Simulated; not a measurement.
```xyz
7
charge 0, multiplicity 1
O     0.7805   -2.2467    0.9463
Si    0.7813   -0.7533    0.7227
F     1.8195    0.2545    1.3728
Si   -0.6873    0.4894   -0.6042
H     0.1158    1.1514   -1.6615
H    -1.3276    1.5088    0.2629
H    -1.6851   -0.4378   -1.1814
```

Describe the molecule in this file.

The molecule is FH₃OSi₂. Coordination: 1 Si trigonal planar; 1 Si tetrahedral.

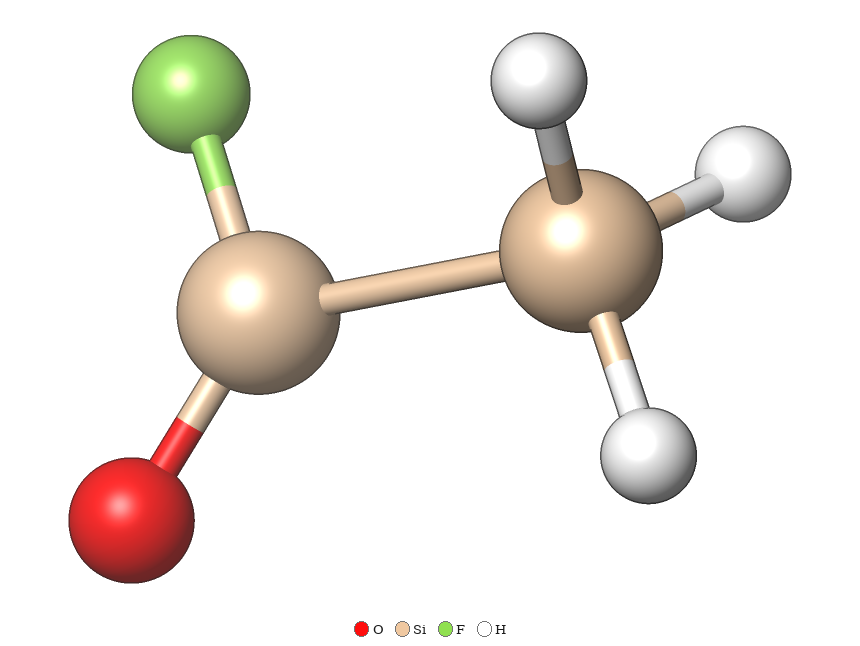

(Drawn from a calculation with the program.)

Timing: the PBE-D4/def2-TZVPP run behind this (7 atoms in its input) needed 1.8 s (wall time) on 2 threads of Arm Neoverse V2. The host was shared with other jobs. The program was a development build.
